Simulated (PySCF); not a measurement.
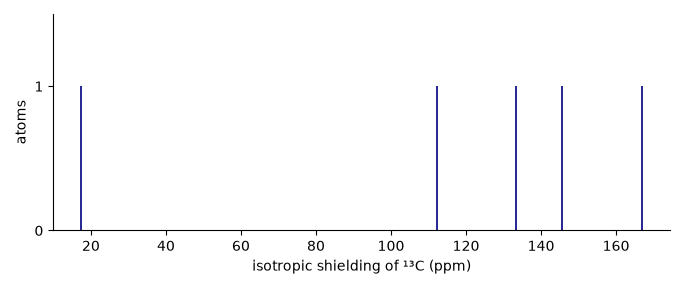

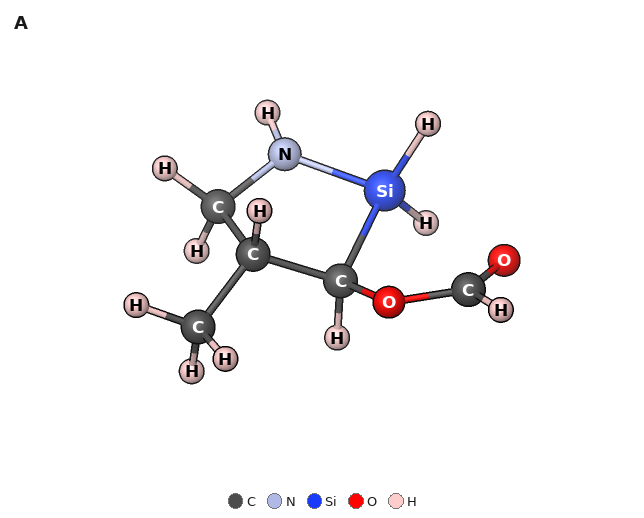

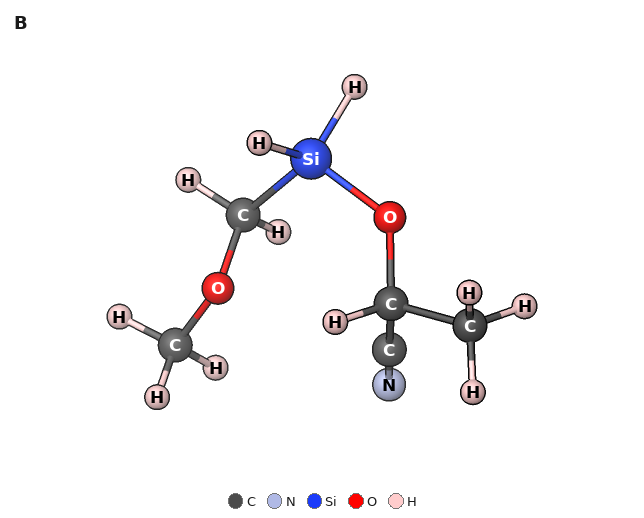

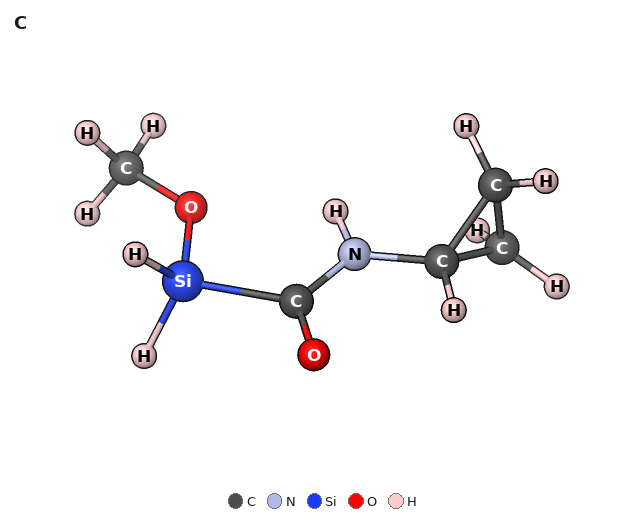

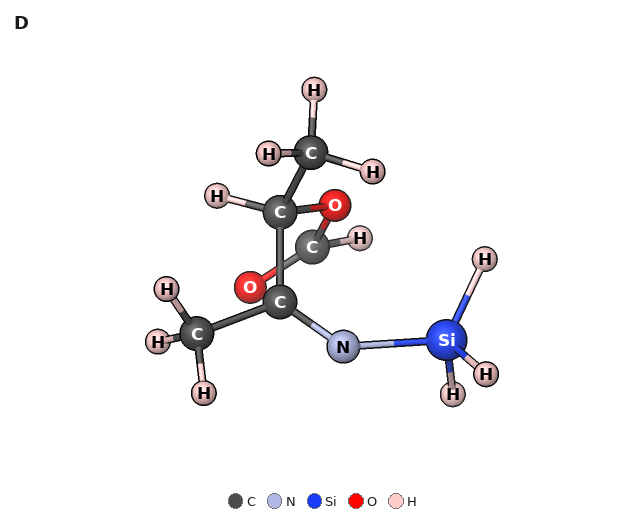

The sticks are computed shieldings of one of the molecules, for one fixed geometry (GFN2-xTB) with near-equal lines merged to their mean. Low shielding means a high chemical shift. Method: GIAO PBE0/pcSseg-1 NMR shielding, non-relativistic, gas phase (PySCF 2.14.0).

> Match the spectrum to a structure.

A, `C[C@@H]1CN[SiH2][C@H]1OC=O`. Its 5 C atoms give lines at 17.4, 112.4, 133.3, 145.5, 166.9 ppm.

The geometry is semi-empirical. Around Si such bond lengths and angles can be off by a tenth of an ångström or more and by several degrees, and values that hang on the shape move with them.

Run times: 4 timed runs behind this (PBE0/pcSseg-1 NMR shielding; inputs of 20 atoms) needed 36 to 45 s of wall time each, on one thread of Arm Neoverse V2. The hosts were shared, so the times are rough.
